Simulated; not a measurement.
C₂H₃N: several calculations on one system

**1. Relaxation**

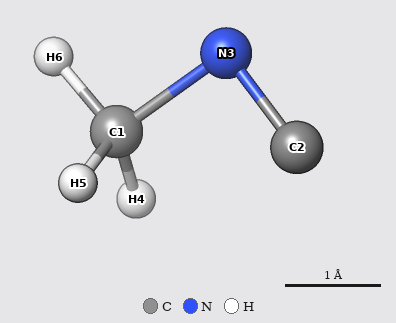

C2H3N (started from a transition state, displaced along its imaginary mode), before the relaxation. The picture is a ball-and-stick view, seen at a tilt.

Level of theory: RKS PBE0-D4/def2-TZVP.

Input
```yaml
crystal:
  periodic: [false, false, false]
  atoms:
    - {symbol: C, position_ang: [-0.178233, 0.023735, 0.346816]}
    - {symbol: C, position_ang: [0.501776, 0.097748, -1.575397]}
    - {symbol: N, position_ang: [0.920599, -0.461685, -0.483388]}
    - {symbol: H, position_ang: [-0.211613, 1.117284, 0.417958]}
    - {symbol: H, position_ang: [-1.154638, -0.349485, 0.014433]}
    - {symbol: H, position_ang: [0.122209, -0.427597, 1.279578]}
basis:
  gaussian: {orbitals: def2-TZVP}
hamiltonian: {xc: pbe0, dispersion: d4}
relax: {f_tol: 0.005, max_steps: 200}
```

Command:
```bash
dft run in.yaml --threads 2 --pin off --events-out ev --progress --plain --max-ram 4352MiB
```

**Predict the outcome.**

The atom that moves furthest after the best rigid fit is C2 (0.73 Å). Largest moves by element: C 0.73 Å, N 0.63 Å, H 0.27 Å. Near-neighbour distances that change, for instance: C1–C2 2.040 → 2.574 Å, C2–N3 1.296 → 1.164 Å, C1–N3 1.460 → 1.409 Å, C1–H6 1.079 → 1.091 Å. Among the angles between lasting bonds that change: C1–N3–C2 95.3° → 180.0°, N3–C1–H6 98.2° → 109.9°, N3–C1–H4 113.0° → 109.9°. After 8 geometry steps the energy has fallen by 44.5 kcal/mol. The largest force component goes from 8.1 to 0.00034 eV/Å. Cost: 11 s on 2 threads of Arm Neoverse V1, with other jobs on the host.

Final geometry:

```xyz
6

C    -0.2552    0.0564    0.4006
C     1.1178   -0.2473   -1.7548
N     0.4968   -0.1099   -0.7798
H    -0.3206    1.1157    0.6527
H    -1.2619   -0.3385    0.2580
H     0.2232   -0.4765    1.2234
```

After the run, drawn alike:

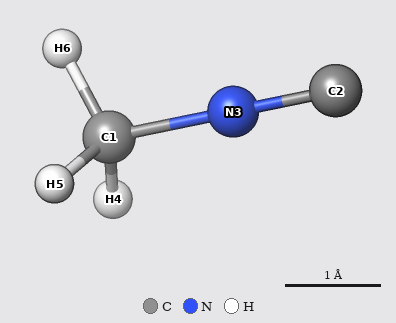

**2. Relaxation**

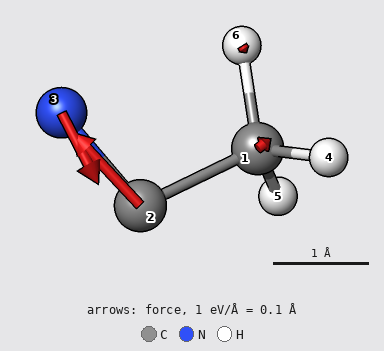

Starting geometry of C₂H₃N (started from a transition state, displaced along its imaginary mode) with the computed forces as red arrows. A ball-and-stick model, seen at a tilt.

Level of theory: RKS PBE0-D4/def2-TZVP.

The input:
```yaml
crystal:
  periodic: [false, false, false]
  atoms:
    - {symbol: C, position_ang: [-0.341996, 0.157340, 0.223762]}
    - {symbol: C, position_ang: [0.392635, 0.036132, -1.049302]}
    - {symbol: N, position_ang: [1.400748, -0.700916, -0.752138]}
    - {symbol: H, position_ang: [-0.336474, 1.208247, 0.477919]}
    - {symbol: H, position_ang: [-1.312342, -0.296277, 0.074827]}
    - {symbol: H, position_ang: [0.197529, -0.404526, 1.024932]}
basis:
  gaussian: {orbitals: def2-TZVP}
hamiltonian: {xc: pbe0, dispersion: d4}
relax: {f_tol: 0.005, max_steps: 200}
```

Launched with:
```bash
dft run in.yaml --threads 2 --pin off --events-out ev --progress --plain --max-ram 4352MiB
```

What follows when this structure is relaxed?

It isn't relaxed: the largest force vector, on C2, is 10.74 eV/Å. The final displacements follow the starting forces only in part (cosine between the two patterns 0.59). The energy falls by 2.818 eV in 7 geometry steps. The largest force component goes from 8.6 to 0.0008 eV/Å. The largest move after the best rigid fit is that of N3, 0.68 Å. By element the largest moves are N 0.68 Å, C 0.57 Å, H 0.42 Å. Among the contacts that change: C2–N3 1.284 → 1.149 Å, C1–H6 1.117 → 1.091 Å, C1–C2 1.475 → 1.449 Å, C1–H4 1.081 → 1.091 Å. Bond angles that change, for instance: C1–C2–N3 103.8° → 180.0°, H4–C1–H5 116.4° → 108.8°, C2–C1–H4 106.3° → 110.1°.

**3. Reaction**

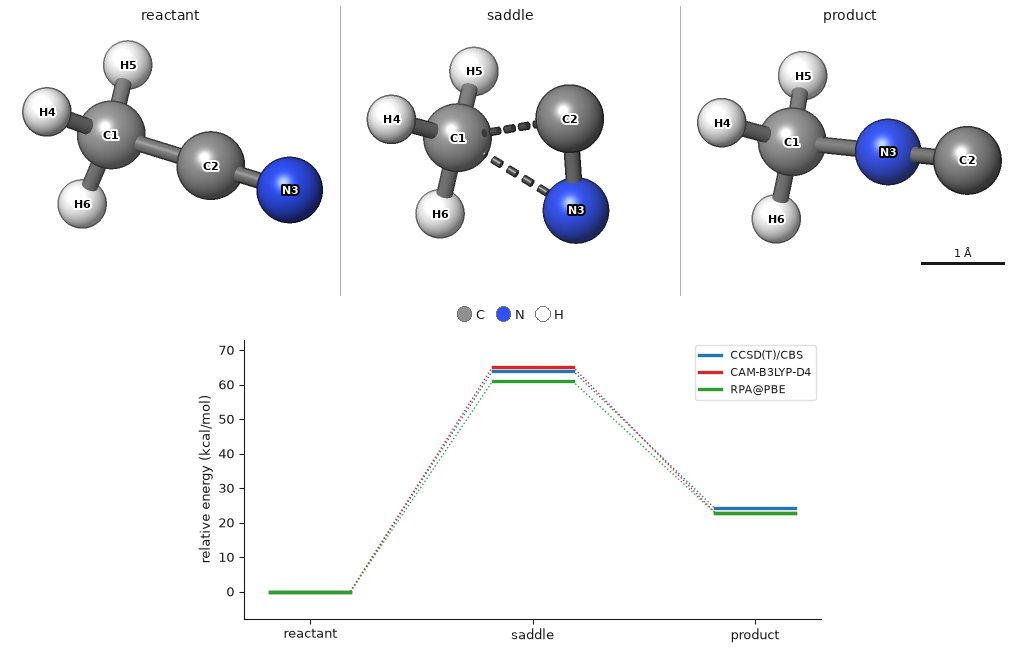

A reaction step of C2H3N, with its energy diagram. A ball-and-stick model, seen at a tilt. Dashed sticks mark bonds that form or break.

Stationary points at PBE0-D4/def2-TZVP, single-point energies with CCSD(T)/CBS, CAM-B3LYP-D4, RPA@PBE (def2-TZVPP where no basis is named). The energies are electronic, without zero-point or thermal terms, and both ends are the minima reached downhill from the saddle, with any fragments still in contact. CCSD(T)/CBS stands for a frozen-core estimate: MP2 correlation extrapolated from def2-TZVPP and def2-QZVPP, CCSD(T) minus MP2 from the smaller set.

### Describe the step and its energetics.

From the reactant over the saddle to the product, a bond forms: C1–N3 (2.60 → 1.81 → 1.41 Å). A bond breaks: C1–C2 (1.45 → 1.75 → 2.57 Å). The saddle has one imaginary mode, 407i cm⁻¹. With CCSD(T)/CBS the barrier is 64.0 kcal/mol from the reactant and 39.9 kcal/mol from the product, and the product lies 24.1 kcal/mol above the reactant.

```tsv
level	barrier from the reactant (kcal/mol)	barrier from the product (kcal/mol)	the product less the reactant (kcal/mol)
CCSD(T)/CBS	64.0	39.9	24.1
CAM-B3LYP-D4	65.2	42.3	22.9
RPA@PBE	60.9	38.1	22.8
```

Against CCSD(T)/CBS, CAM-B3LYP-D4 comes closest on the barrier from the reactant (+1.1 kcal/mol) and RPA@PBE misses most (−3.1 kcal/mol).

**4. Reaction**

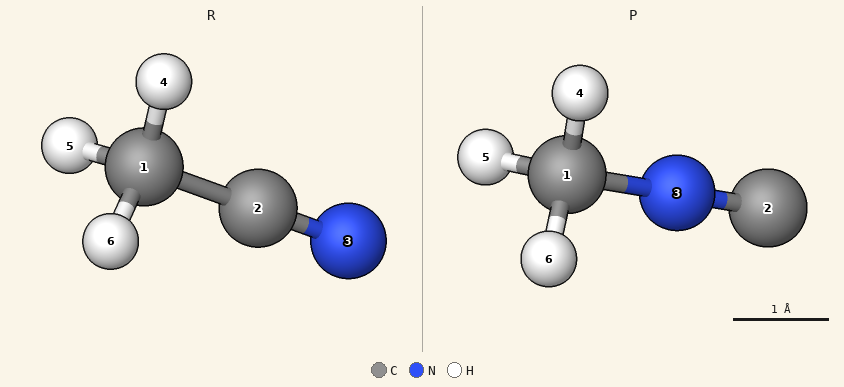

Reactant (R) and product (P) of one elementary step of C$_{2}$H$_{3}$N. Style: ball-and-stick. Shown at a tilt.

Stationary points at PBE0-D4/def2-TZVP, single-point energies with PBE0-D4, SPW92 (LDA), RPA@PBE, wB97X-V, BLYP-D4, CCSD(T)/CBS (def2-TZVPP where no basis is named). The energies are electronic, without zero-point or thermal terms, and both ends are the minima reached downhill from the saddle, with any fragments still in contact. CCSD(T)/CBS stands for a frozen-core estimate: MP2 correlation extrapolated from def2-TZVPP and def2-QZVPP, CCSD(T) minus MP2 from the smaller set.

R:
```xyz
6

C    -0.3269    0.1184    0.3411
C     0.6456   -0.2339   -0.6738
N     1.4167   -0.5133   -1.4786
H    -0.3754    1.2025    0.4537
H    -1.3139   -0.2509    0.0590
H    -0.0461   -0.3228    1.2986
```

P:
```xyz
6

C    -0.2706    0.0694    0.3882
C     1.1856   -0.3042   -1.7005
N     0.5269   -0.1352   -0.7557
H    -0.3351    1.1356    0.6098
H    -1.2749   -0.3195    0.2148
H     0.1682   -0.4461    1.2435
```

Question: What is the transition state like, and how high is the barrier?

Answer: From R over the saddle to P, a bond forms: C1–N3 (2.60 → 1.81 → 1.41 Å). A bond breaks: C1–C2 (1.45 → 1.75 → 2.57 Å). The saddle has one imaginary mode, 407i cm⁻¹. With PBE0-D4 the barrier is 64.4 kcal/mol from R and 40.3 kcal/mol from P, and P lies 24.1 kcal/mol above R.

```
      level  barrier from R (kcal/mol)  barrier from P (kcal/mol)  P less R (kcal/mol)
    PBE0-D4                       64.4                       40.3                 24.1
SPW92 (LDA)                       65.4                       40.8                 24.6
    RPA@PBE                       60.9                       38.1                 22.8
    wB97X-V                       62.9                       40.0                 22.9
    BLYP-D4                       63.2                       39.3                 23.8
CCSD(T)/CBS                       64.0                       39.9                 24.1
```

Against CCSD(T)/CBS, PBE0-D4 comes closest on the barrier from R (+0.3 kcal/mol) and RPA@PBE misses most (−3.1 kcal/mol).

Saddle geometry:

```xyz
6

C    -0.2601    0.0905    0.2853
C     0.4472    0.0669   -1.3123
N     1.1607   -0.5813   -0.6178
H    -0.2740    1.1628    0.4479
H    -1.2335   -0.3229    0.0446
H     0.1599   -0.4161    1.1523
```

The saddle point in the same view, with dashed sticks for the bonds that form or break:

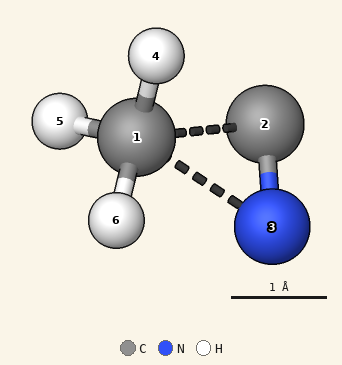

**5. Path**

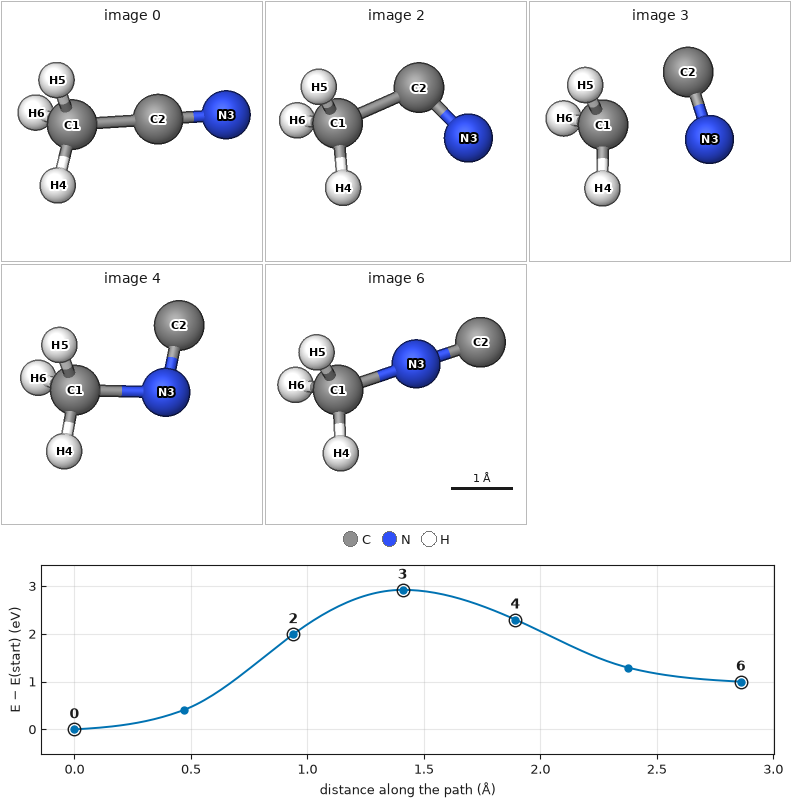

A nudged-elastic-band calculation for C₂H₃N. Images are numbered from 0 (start) to 6 (end). The picture is a ball-and-stick view, seen from a free direction.

Method: RKS PBE0-D4/def2-SVP. Set-up: 5 movable images; climbing image.

**What happens along the path, and what is the barrier?**

The energy climbs by 2.92 eV to image 3 and then falls by 1.92 eV, so the end point sits at +1.00 eV. Breaking: C1–C2 (1.45 → 1.74 at the top → 2.57 Å). Forming: C1–N3 (2.60 → 1.79 at the top → 1.41 Å). The band converged in 10 iterations. The largest component of the band force went from 4.8 to 0.01 eV/Å. The climbing image converged on the top of the path. The largest force component is 0.71 eV/Å at the start and 0.66 eV/Å at the end; unless such forces sit on atoms held in place, that end is no minimum, and the barrier measured from it can be far off.

The run took 48 s on 2 threads of Arm Neoverse V1, on a shared host.
